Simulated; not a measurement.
# Offsets and T(E) for GaN/AlN, part 4 of 5

Is the second crystal in GaN/AlN a barrier for electrons, for holes, or both? The lead is GaN zinc blende(001) and the layer set into it AlN zinc blende(001), on a common net of side 3.217 Å (+0.0 % and +3.4 % against typed lattice constants near PBE's). Layer spacings come from each crystal relaxed along the normal on that net, and the joins take bond lengths estimated from both crystals. The first steps treat the bulk crystals alone. PBEsol has lattice constants of its own, so the true strain differs. A measured valence offset exists (0.60 eV, GaN higher) and is compared at the end.

PBEsol DFT, plane waves, PAW files (the session's first sound run).

So far, slowest decay in the lead, at its filling level (Å⁻¹): step 6 (T(E) of the stack, stack GaN 16 / AlN 2, barrier thickness …) 0.122.

## 10. T(E) of the stack, stack GaN 16 / AlN 12, barrier thickness 12.53 Å

Level of this step: PBEsol DFT, plane waves, PAW files; ballistic transmission by layer matching, the first crystal as both leads.

System of this step: GaN (16) / AlN (12). The cell holds 28 atoms: 14 N, 8 Ga and 6 Al. Its edges and angles: a = 3.217 Å, b = 3.217 Å, c = 30.266 Å, α = 90.0°, β = 90.0°, γ = 90.0°. Regions: 0: GaN, 16 atoms (8 N and 8 Ga); 1: AlN, 12 atoms (6 N and 6 Al). The structure's axis is c.

A thicker layer on the same net, with the same lead.

input.yaml

```yaml
crystal:
  lattice:
    - [3.217, 0.0, 0.0]
    - [0.0, 3.217, 0.0]
    - [0.0, 0.0, 30.266266276]
  atoms:
    - { symbol: "N", position: [0.5, 0.0, 0.0] }
    - { symbol: Ga, position: [0.5, 0.5, 0.0366837664] }
    - { symbol: "N", position: [0.0, 0.5, 0.0733675328] }
    - { symbol: Ga, position: [0.0, 0.0, 0.1100512992] }
    - { symbol: "N", position: [0.5, 0.0, 0.1467350656] }
    - { symbol: Ga, position: [0.5, 0.5, 0.183418832] }
    - { symbol: "N", position: [0.0, 0.5, 0.2201025984] }
    - { symbol: Ga, position: [0.0, 0.0, 0.2567863648] }
    - { symbol: "N", position: [0.5, 0.0, 0.2934701312] }
    - { symbol: Ga, position: [0.5, 0.5, 0.3301538976] }
    - { symbol: "N", position: [0.0, 0.5, 0.366837664] }
    - { symbol: Ga, position: [0.0, 0.0, 0.4035214304] }
    - { symbol: "N", position: [0.5, 0.0, 0.4402051968] }
    - { symbol: Ga, position: [0.5, 0.5, 0.4768889632] }
    - { symbol: "N", position: [0.0, 0.5, 0.5135727296] }
    - { symbol: Ga, position: [0.0, 0.0, 0.550256496] }
    - { symbol: "N", position: [0.5, 0.0, 0.5861168775] }
    - { symbol: Al, position: [0.5, 0.5, 0.6205365901] }
    - { symbol: "N", position: [0.0, 0.5, 0.6549563027] }
    - { symbol: Al, position: [0.0, 0.0, 0.6893760153] }
    - { symbol: "N", position: [0.5, 0.0, 0.7237957279] }
    - { symbol: Al, position: [0.5, 0.5, 0.7582154405] }
    - { symbol: "N", position: [0.0, 0.5, 0.7926351532] }
    - { symbol: Al, position: [0.0, 0.0, 0.8270548658] }
    - { symbol: "N", position: [0.5, 0.0, 0.8614745784] }
    - { symbol: Al, position: [0.5, 0.5, 0.895894291] }
    - { symbol: "N", position: [0.0, 0.5, 0.9303140036] }
    - { symbol: Al, position: [0.0, 0.0, 0.9647337162] }
kpoints:
  mp_grid: { grid: [8, 8, 1] }
scf:
  occupations: { method: fixed }
  max_iter: 120
hamiltonian:
  xc: pbesol
output:
  eigenvalues: true
  dos: { projected: true, e_range: [-5, 7], de: 0.05 }
  transmission:
    leads: [[7, 9]]
    kpoints: [[0.0, 0.0]]
    e_range: [-1.5, 3.6]
    de: 0.06
  write_potential: true
  write_density: true
  volumetric_format: npy
checkpoint:
  write: b12.run
  compress: false
  write_wavefunctions: false
```

The run is started by

```
dft run input.yaml --threads 4 --pin off --max-ram 10240MiB --backend cpu --events-out ev --progress --plain --runs-dir out
```

Numbers of over 12 decimals in the logs are rounded to 6 here.

What it wrote:

```text
[...]
Crystal: 28 atoms, lattice volume = 313.228 Å³
Basis set: ecut = 420 eV, 6117 PW (Γ)
Bands: 124, of which v1, the nominal top of the filled ones, is band 96 counted from 1 (95 counted from 0)
Symmetry: 4 space group operations
[...]
k-points: 25 of 64
[...]
k-point 24: bands = [... 92 lower, 6.1104, 6.1166, 6.1208, 6.1391, 11.3071, 11.3823, 12.0018, 12.0531, ... 24 higher]
--- Transmission ---
  basis      : 89 plane waves across, 40 finite elements along
  points     : 1, as listed
[...]
channels       : 0.000000e0 a spin
[...]
slowest decay  : 0.1222 /Å at (0.0000, 0.0000)
  junction   : crystal 0 to crystal 0, 9.95 to 37.99 Å
    transmission   : 0.000000e0 a spin
[...]
[key lines of the parts left out:]
SCF converged after 8 iterations
Free energy (F): -38417.830916 eV
Fermi energy:    8.500767 eV
```

Elapsed: 36 s, on 4 threads of Arm Neoverse V2, shared host; peak memory 1.4 GiB.

One spin. The transmission, mean over the listed wavevectors by energy, zero at the highest filled level on the SCF mesh:

```csv
energy (eV),"transmission, mean over the listed wavevectors"
-1.5000,2.77
-1.2600,2.20
-1.0200,2.69
-0.7800,0.384
-0.4800,0.130
-0.2400,0.0656
0.0000,0.0303
0.2400,0
0.4800,0
0.7200,0
1.0200,0
1.2600,0
1.5000,0
1.7400,0
1.9800,0.0102
2.2200,0.0249
2.5200,0.0149
2.7600,0.0948
3.0000,0.195
3.2400,0.484
3.4800,1.58
```

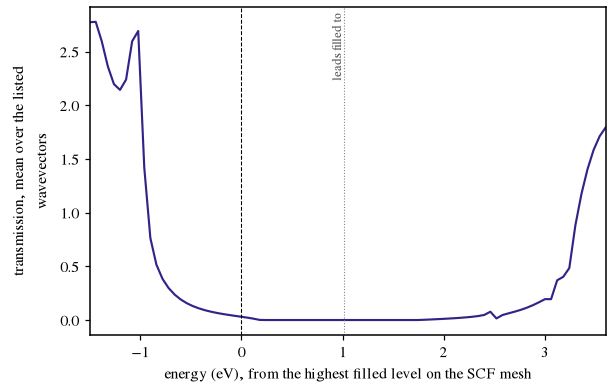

Transmission, mean over the listed wavevectors, plotted against energy.

At the listed wavevectors the lead's channels close after +0.18 eV and open again at +1.80 eV (grid energies). At +2.00 eV, 0.2 eV over the upper of these grid energies, the mean transmission is 0.011, and at -0.02 eV it is 0.033. In the worse lead the potential repeats within 1.1 meV, which the program lets pass.

## 11. Side by side

Times are for 4 threads of Arm Neoverse V2, shared host. Results by setting:

| no. | barrier thickness (Å) | potential step in the lower lead (meV) | time | memory (GiB) |
| --- | --- | --- | --- | --- |
| 1 | 2.11 | 1.3 | 20 s | 0.97 |
| 2 | 4.19 | 1.5 | 18 s | 0.97 |
| 3 | 8.36 | 1.3 | 25 s | 1.2 |
| 4 | 10.44 | 1.2 | 39 s | 1.5 |
| 5 | 12.53 | 1.1 | 36 s | 1.4 |

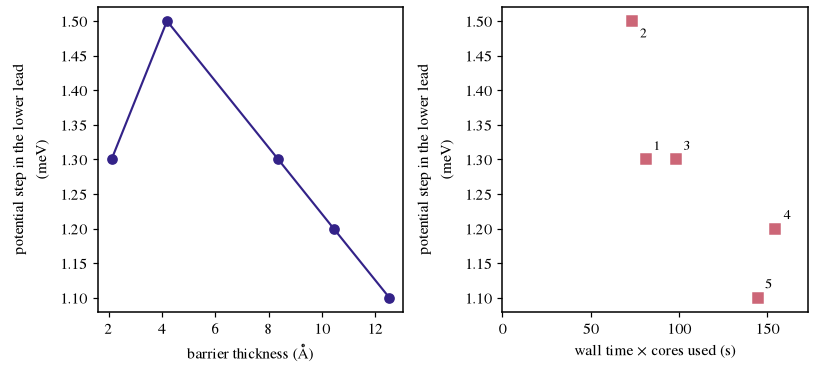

The series as plots; the last panel sets the first result against cost, with the runs numbered as in the table.

The runs together. Transmission, mean over the listed wavevectors against energy, zero at the highest filled level on the SCF mesh:

| energy (eV) | 2.11 | 4.19 | 8.36 | 10.44 | 12.53 |
| --- | --- | --- | --- | --- | --- |
| -1.500 | 2.29 | 2.13 | 2.42 | 2.54 | 2.77 |
| -1.260 | 2.24 | 1.75 | 2.70 | 2.33 | 2.20 |
| -1.140 | 2.21 | 1.58 | 2.11 | 2.72 | 2.24 |
| -1.020 | 2.17 | 1.42 | 1.17 | 1.66 | 2.69 |
| -0.480 | 1.86 | 0.898 | 0.288 | 0.188 | 0.130 |
| 0.000 | 0.649 | 0.435 | 0.125 | 0.0617 | 0.0303 |
| 0.480 | 0 | 0 | 0 | 0 | 0 |
| 1.020 | 0 | 0 | 0 | 0 | 0 |
| 1.500 | 0 | 0 | 0 | 0 | 0 |
| 1.980 | 0.789 | 0.431 | 0.0703 | 0.0242 | 0.0102 |
| 2.520 | 0.874 | 0.646 | 0.227 | 0.0426 | 0.0149 |
| 2.640 | 0.878 | 0.674 | 0.765 | 0.179 | 0.0625 |
| 3.000 | 0.654 | 0.741 | 0.398 | 0.302 | 0.195 |
| 3.480 | 1.79 | 1.58 | 1.67 | 1.44 | 1.58 |

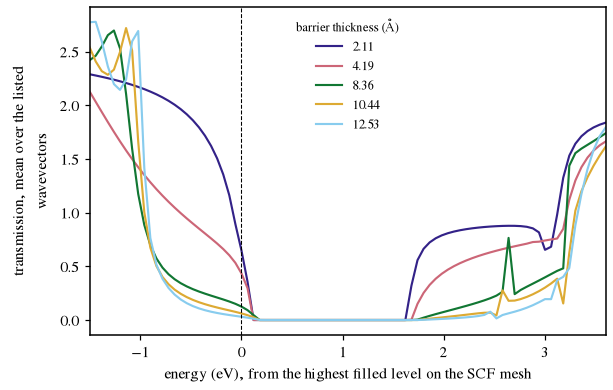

Transmission, mean over the listed wavevectors against energy.

## 12. Aligning the bands

This step: Band offsets by the line-up of averaged potentials, PBEsol DFT, plane waves, PAW files.

The middles of both crystals in the thickest stack are taken as bulk-like. The averaged potential there ties each bulk run's band edges to one scale.

align.yaml

```yaml
offset:
  left: { bulk: { run: GaN.run }, window: [6.094, 10.535], period: 2.2206 }
  right: { bulk: { run: AlN.run }, window: [21.399, 25.566], period: 2.0835 }
  interface: { run: b12.run, axis: 3 }
```

The run is started by

```
dft align-bands align.yaml -- --threads 4 --pin off
```

What it wrote:

```text
valence offset -0.745 eV, conduction offset +0.472 eV (right less left)
  left: levels by pbesol on the potential of pbesol; from 6.09 to 10.54 Å its average varies by 0.0018 eV and climbs by -0.0018; the bulk's density to 0.00 %
  right: levels by pbesol on the potential of pbesol; from 21.40 to 25.57 Å its average varies by 0.0024 eV and climbs by -0.0022; the bulk's density to 0.00 %
  line-up +0.0398 eV
```

The job ended after 0.07 s (4 threads).

Numbers from this step:

```
valence-band offset                            : -0.7450 eV
conduction-band offset                         : 0.4723 eV
line-up of the mean potentials                 : 0.03982 eV
climb of the potential across the left window  : -0.001769 eV
climb of the potential across the right window : -0.002247 eV
```

The valence offset is -0.74 eV. Inside the windows the averaged potential varies by 0.0024 eV at most, within the program's limit of 0.03 eV. By hand: the valence edge lies +4.327 eV from the mean potential in the first crystal and +3.542 eV in the second, and the means differ by +0.040 eV across the join, so the offset is (+3.542) − (+4.327) + (+0.040) = -0.745 eV.

## 13. The alignment as a diagram

This step: Band alignment, PBEsol DFT, plane waves, PAW files.

No new run: the edges on one scale.

Band alignment, in eV, zero at the valence edge of the left side:

```
              conduction bottom  valence top
GaN (PBEsol)               1.57         0.00
AlN (PBEsol)               2.04        -0.74
```

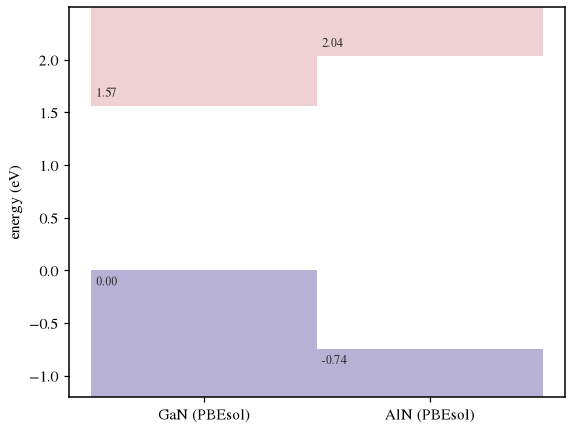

Band alignment. Shaded: valence and conduction bands.

## 14. Relaxation

This step: PBEsol DFT, plane waves, PAW files.

The stack is relaxed at a fixed cell, since the spacings at the joins were only estimated. The total length stays as laid. The atoms in the middle of the lead are held.

Edit input.yaml of step 10 so:

```diff
@@ -41,16 +41,7 @@
   xc: pbesol
+relax:
+  f_tol: 0.03
+  max_steps: 40
+  constraints: [{ sites: [2, 3, 4, 5, 6, 7, 8, 9, 10, 11, 12, 13] }]
 output:
-  eigenvalues: true
-  dos: { projected: true, e_range: [-5, 7], de: 0.05 }
-  transmission:
-    leads: [[7, 9]]
-    kpoints: [[0.0, 0.0]]
-    e_range: [-1.5, 3.6]
-    de: 0.06
-  write_potential: true
-  write_density: true
-  volumetric_format: npy
-checkpoint:
-  write: b12.run
-  compress: false
-  write_wavefunctions: false
+  forces: true
```

The run is started by

```
dft run input.yaml --threads 4 --pin off --max-ram 10240MiB --backend cpu --events-out ev --progress --plain --runs-dir out
```

What it wrote:

```text
[...]
Crystal: 28 atoms, lattice volume = 313.228 Å³
Basis set: ecut = 420 eV, 6117 PW (Γ), exchange–correlation on 48×48×432 points (8 copies of the dense FFT grid, shifted against one another)
Bands: 124, of which v1, the nominal top of the filled ones, is band 96 counted from 1 (95 counted from 0)
Symmetry: 4 space group operations
[...]
k-points: 25 of 64
[...]
SCF iter   1: F=—  HF=-38417.954745 eV  |F-HF|=—  |Δ(HF+E_count)|=         —  Δρ=1.14e-2  dr2=4.42e-1  ethr=1.77e-3  ⟨swp⟩=4.9  Hψ=10026  notcnv=0  defer=619
[...]
SCF iter   6: F=-38417.831073 eV  HF=-38417.831073 eV  |F-HF|=3.98e-7  |Δ(HF+E_count)|=   8.35e-6  Δρ=3.44e-5  dr2=2.63e-6  ethr=1.17e-8  ⟨swp⟩=4.0  Hψ=9392  notcnv=0
SCF 1 converged in 6 iterations: F = -38417.831073 eV  dr2 = 2.63e-6
[...]
relax step   1: F+E_penalty+E_count = -38417.83107342 eV  Δ(F+E_penalty+E_count) = +0.000e0 eV  max|allowed force component| = 5.236e-1 eV/Å  Δτ_max = 0.0000 Å  (6 SCF iters, dr2 threshold 2.25e-5 eV, accepted)
[...]
SCF iter   4: F=-38417.844597 eV  HF=-38417.844605 eV  |F-HF|=7.64e-6  |Δ(HF+E_count)|=   6.27e-5  Δρ=6.61e-5  dr2=1.56e-5  ethr=8.92e-9  ⟨swp⟩=2.9  Hψ=11560  notcnv=0
SCF 2 converged in 4 iterations: F = -38417.844597 eV  dr2 = 1.56e-5
relax step   2: F+E_penalty+E_count = -38417.84459736 eV  Δ(F+E_penalty+E_count) = -1.352e-2 eV  max|allowed force component| = 2.410e-1 eV/Å  Δτ_max = 0.0215 Å  (4 SCF iters, dr2 threshold 1.71e-5 eV, accepted)
SCF iter   1: F=—  HF=-38417.848378 eV  |F-HF|=—  |Δ(HF+E_count)|=         —  Δρ=9.92e-4  dr2=3.59e-3  ethr=1.65e-5  ⟨swp⟩=3.6  Hψ=6024  notcnv=0  defer=550
[...]
SCF iter   5: F=-38417.847901 eV  HF=-38417.847902 eV  |F-HF|=9.54e-7  |Δ(HF+E_count)|=   7.52e-7  Δρ=2.03e-5  dr2=1.17e-6  ethr=1.89e-9  ⟨swp⟩=4.0  Hψ=9705  notcnv=0
SCF 3 converged in 5 iterations: F = -38417.847901 eV  dr2 = 1.17e-6
relax step   3: F+E_penalty+E_count = -38417.84790100 eV  Δ(F+E_penalty+E_count) = -3.304e-3 eV  max|allowed force component| = 4.961e-3 eV/Å  Δτ_max = 0.0155 Å  (5 SCF iters, dr2 threshold 3.63e-6 eV, accepted)
[...]
SCF iter   3: F=-38417.847902 eV  HF=-38417.847902 eV  |F-HF|=3.12e-9  |Δ(HF+E_count)|=   4.22e-9  Δρ=4.35e-6  dr2=5.81e-8  ethr=5.21e-11  ⟨swp⟩=3.4  Hψ=8069  notcnv=0
SCF 4 converged in 3 iterations: F = -38417.847902 eV  dr2 = 5.81e-8
relax step   4: F+E_penalty+E_count = -38417.84790170 eV  Δ(F+E_penalty+E_count) = -6.947e-7 eV  max|allowed force component| = 4.960e-3 eV/Å  Δτ_max = 0.0000 Å  (3 SCF iters, accepted)
SCF converged after 3 iterations
Free energy (F): -38417.847902 eV
[...]
Internal energy: -38417.847902 eV  (E = F + TS)
E sigma→0 (E₀):  -38417.847902 eV
Fermi energy:    8.448701 eV
[...]
--- Forces (eV/Å), atoms counted from 1 ---
  atom   1  N     -0.00000000     0.00000000    -0.00496008
  atom   2  Ga     0.00000000     0.00000000     0.00008709
  atom   3  N     -0.00000000     0.00000000    -0.00049743
  atom   4  Ga    -0.00000000     0.00000000    -0.00351677
  atom   5  N     -0.00000000     0.00000000    -0.00220103
  atom   6  Ga     0.00000000     0.00000000     0.00064293
  atom   7  N     -0.00000000     0.00000000    -0.00037775
  atom   8  Ga     0.00000000     0.00000000     0.00022449
  atom   9  N     -0.00000000     0.00000000    -0.00002602
  atom  10  Ga    -0.00000000     0.00000000    -0.00022306
  atom  11  N      0.00000000     0.00000000     0.00031698
  atom  12  Ga    -0.00000000     0.00000000    -0.00061884
  atom  13  N      0.00000000     0.00000000     0.00201355
  atom  14  Ga    -0.00000000     0.00000000    -0.00330153
  atom  15  N     -0.00000000     0.00000000    -0.00041712
  atom  16  Ga     0.00000000     0.00000000     0.00033698
  atom  17  N      0.00000000     0.00000000     0.00441975
  atom  18  Al    -0.00000000     0.00000000    -0.00111956
  atom  19  N      0.00000000     0.00000000     0.00154179
  atom  20  Al    -0.00000000     0.00000000    -0.00009292
  atom  21  N      0.00000000     0.00000000     0.00032253
  atom  22  Al     0.00000000     0.00000000     0.00124829
  atom  23  N      0.00000000     0.00000000     0.00025237
  atom  24  Al     0.00000000     0.00000000     0.00132203
  atom  25  N     -0.00000000     0.00000000    -0.00006576
  atom  26  Al     0.00000000     0.00000000     0.00194156
  atom  27  N      0.00000000     0.00000000     0.00027969
  atom  28  Al     0.00000000     0.00000000     0.00259880
  max |Σ_I F_I| component: 1.31e-4 eV/Å
--- Relaxed structure (4 steps of the walk, 4 accepted, 0 SCFs on fresh bases) ---
  F+E_penalty+E_count = -38417.84790170 eV   max|allowed force component| = 4.960e-3 eV/Å
  atoms:
    - { symbol: N, position: [0.500000, 0.0, -0.000448305] }
    - { symbol: Ga, position: [0.500000, 0.500000, 0.036576] }
    - { symbol: N, position: [0.0, 0.500000, 0.073368] }
    - { symbol: Ga, position: [0.0, 0.0, 0.110051] }
    - { symbol: N, position: [0.500000, 0.0, 0.146735] }
    - { symbol: Ga, position: [0.500000, 0.500000, 0.183419] }
    - { symbol: N, position: [0.0, 0.500000, 0.220103] }
    - { symbol: Ga, position: [0.0, 0.0, 0.256786] }
    - { symbol: N, position: [0.500000, 0.0, 0.293470] }
    - { symbol: Ga, position: [0.500000, 0.500000, 0.3301538976] }
    - { symbol: N, position: [0.0, 0.500000, 0.366838] }
    - { symbol: Ga, position: [0.0, 0.0, 0.4035214304] }
    - { symbol: N, position: [0.500000, 0.0, 0.440205] }
    - { symbol: Ga, position: [0.500000, 0.500000, 0.476889] }
    - { symbol: N, position: [0, 0.500000, 0.513557] }
    - { symbol: Ga, position: [1.1641017063659787e-19, 0.0, 0.550331] }
    - { symbol: N, position: [0.500000, 0.0, 0.587338] }
    - { symbol: Al, position: [0.500000, 0.500000, 0.621372] }
    - { symbol: N, position: [1.1709935406937621e-18, 0.500000, 0.655704] }
    - { symbol: Al, position: [1.1809245801874194e-18, 0.0, 0.690130] }
    - { symbol: N, position: [0.500000, 0.0, 0.724556] }
    - { symbol: Al, position: [0.500000, 0.500000, 0.758982] }
    - { symbol: N, position: [1.2174482961275775e-18, 0.500000, 0.793412] }
    - { symbol: Al, position: [1.2358419987906605e-18, 0.0, 0.827844] }
    - { symbol: N, position: [0.500000, 0.0, 0.862276] }
    - { symbol: Al, position: [0.500000, 0.500000, 0.896710] }
    - { symbol: N, position: [1.306882091984839e-18, 0.500000, 0.931148] }
    - { symbol: Al, position: [1.1972336055922181e-18, 0.0, 0.965498] }
```

The job ended after 57 s (4 threads; peak memory 1.4 GiB).

The steps of the relaxation:

| step | energy less that of the first step (eV) | largest force component (eV/Å) |
| --- | --- | --- |
| 1 | 0.0000 | 0.5236 |
| 2 | -0.0135 | 0.2410 |
| 3 | -0.0168 | 0.0050 |
| 4 | -0.0168 | 0.0050 |

Forces are held to the 4 operations that the run works with; a distortion that breaks them can't arise in this run.

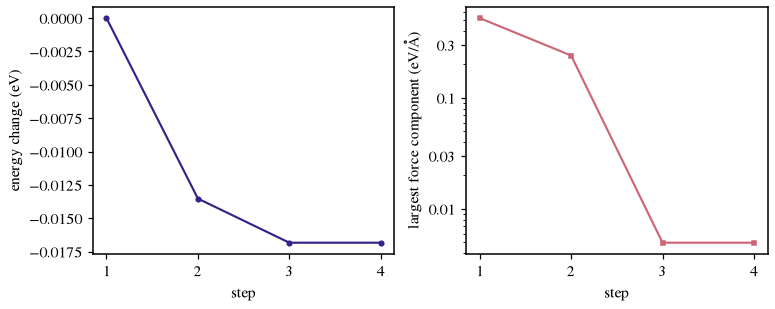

Energy and largest force along the relaxation.

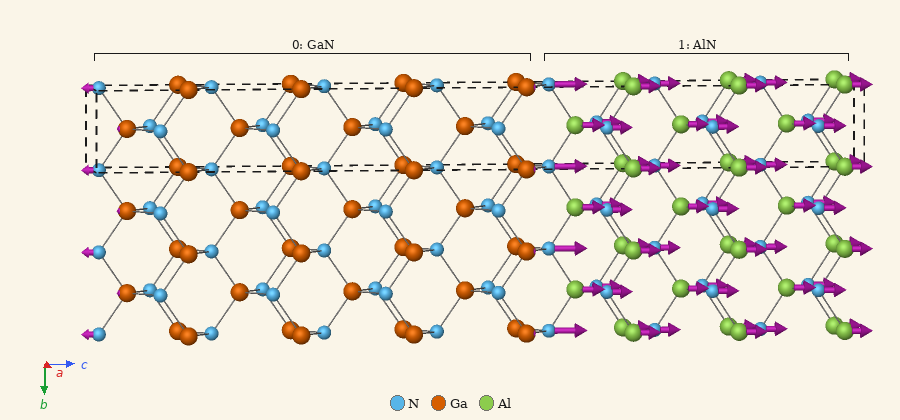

Displacements in the relaxation, exaggerated; the longest in the cell stands for 0.04 Å. 1×3×1 cells are drawn. Some periodic images of atoms are drawn too.

The atoms that moved most (Å):

```csv
atom,dx,dy,dz,length
N17,0.000,0.000,0.037,0.037
Al18,0.000,0.000,0.025,0.025
N27,0.000,0.000,0.025,0.025
Al26,0.000,0.000,0.025,0.025
N25,0.000,0.000,0.024,0.024
Al24,0.000,0.000,0.024,0.024
N23,0.000,0.000,0.024,0.024
Al22,0.000,0.000,0.023,0.023
```

The relaxed structure:

```xyz
28
Lattice="3.2170 0.0000 0.0000 0.0000 3.2170 0.0000 0.0000 0.0000 30.2663" Properties=species:S:1:pos:R:3 pbc="T T T"
N     1.6085    0.0000   -0.0136
Ga    1.6085    1.6085    1.1070
N     0.0000    1.6085    2.2206
Ga    0.0000    0.0000    3.3308
N     1.6085    0.0000    4.4411
Ga    1.6085    1.6085    5.5514
N     0.0000    1.6085    6.6617
Ga    0.0000    0.0000    7.7720
N     1.6085    0.0000    8.8822
Ga    1.6085    1.6085    9.9925
N     0.0000    1.6085   11.1028
Ga    0.0000    0.0000   12.2131
N     1.6085    0.0000   13.3234
Ga    1.6085    1.6085   14.4336
N     0.0000    1.6085   15.5434
Ga    0.0000    0.0000   16.6565
N     1.6085    0.0000   17.7765
Al    1.6085    1.6085   18.8066
N     0.0000    1.6085   19.8457
Al    0.0000    0.0000   20.8877
N     1.6085    0.0000   21.9296
Al    1.6085    1.6085   22.9715
N     0.0000    1.6085   24.0136
Al    0.0000    0.0000   25.0557
N     1.6085    0.0000   26.0979
Al    1.6085    1.6085   27.1401
N     0.0000    1.6085   28.1824
Al    0.0000    0.0000   29.2220
```

Numbers from this step:

| Property | Result |
| --- | --- |
| free energy | -38417.8479 eV |
| Fermi energy | 8.449 eV |

The largest force component on a free atom ends at 0.0050 eV/Å.

(Part 4 of 5 ends here.)

[Logs are printed without paths, hosts, clocks, repeated set-up lines and the standing remarks that a program may print on its own settings, such as how far it seeks lower states.]

[Hosts, paths, dates, database ids (printed as entryN), source tags and the programs' standing remarks are cut or masked in the printed files.]
